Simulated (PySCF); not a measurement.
**C4H10GeOSi: density, localisation and related maps**

```xyz
17

C    -3.1967    0.0378    0.3345
C    -1.8754    0.1158    0.3152
Si   -0.6900    1.5895    0.1039
C     0.7695    0.4152    0.5782
O     1.8020    0.4313   -0.3834
C     2.8468   -0.4419   -0.0687
Ge   -0.4333   -1.2232    0.5583
H    -3.7175   -0.8964    0.4920
H    -3.8271    0.9054    0.1933
H    -0.8919    2.6816    1.0609
H    -0.5574    2.0701   -1.2676
H     1.1863    0.6282    1.5732
H     3.5645   -0.3976   -0.8859
H     2.4718   -1.4723    0.0400
H     3.3377   -0.1542    0.8702
H    -0.2588   -2.1302   -0.6402
H    -0.5378   -2.1469    1.7656
```

Geometry: GFN2-xTB.

All numbers below come from PySCF 2.14.0, PBE0/def2-SVPD, SCF density, gas phase.

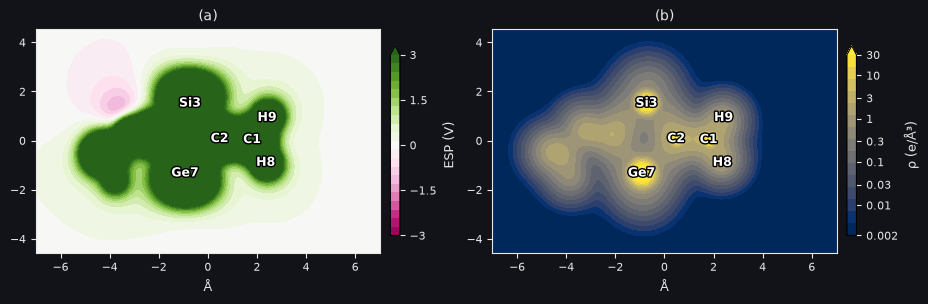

Figure 1. (a) electrostatic potential; (b) electron density on the plane of atoms C1, C2 and Si3.

**Interpret the plot.**

- The section cuts through C, Si, Ge and H sites.
- C–C (1.32 Å): ρ at the midpoint is about 2.3 e/Å³.
- C–Si (1.90 Å): the density is about 0.91 e/Å³ at the midpoint.
- C–Ge (1.98 Å): ρ at the midpoint is about 0.83 e/Å³.
- C–H (1.08 Å): the density is about 2 e/Å³ at the midpoint.
- In this plane, outside the dense part of the molecule, the potential is most negative (−1.2 V) near O5, which lies off the plane.

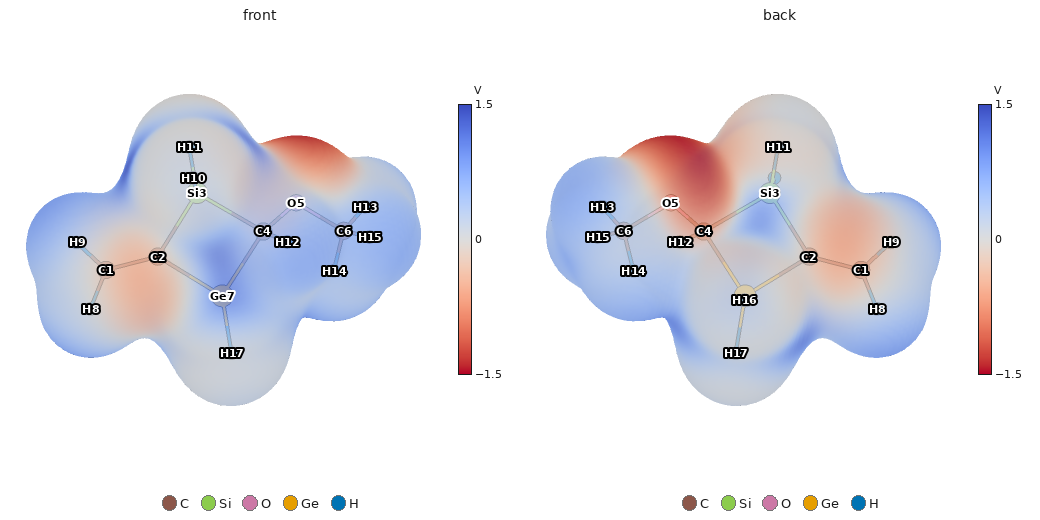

Figure 2. The electrostatic potential painted on the density surface at 0.002 e/bohr³, seen from the front and from behind; red is negative and blue positive.

**Describe the electrostatic potential map.**

The most negative region (about −1.4 V, or −32 kcal/mol for a unit charge) lies over O5, the most positive (about +1.1 V, or +25 kcal/mol for a unit charge) over Si3. O5 is a likely acceptor of a hydrogen bond.

**How polar is the molecule by this calculation?**

Its dipole moment is 0.99 D.

Timing: the TDDFT PBE0/def2-SVPD run behind this (17 atoms in its input) took 2.5 min (wall time) on one thread of Intel Xeon at 2.5 GHz, with a peak memory of 1.1 GiB. The host was shared with other jobs.
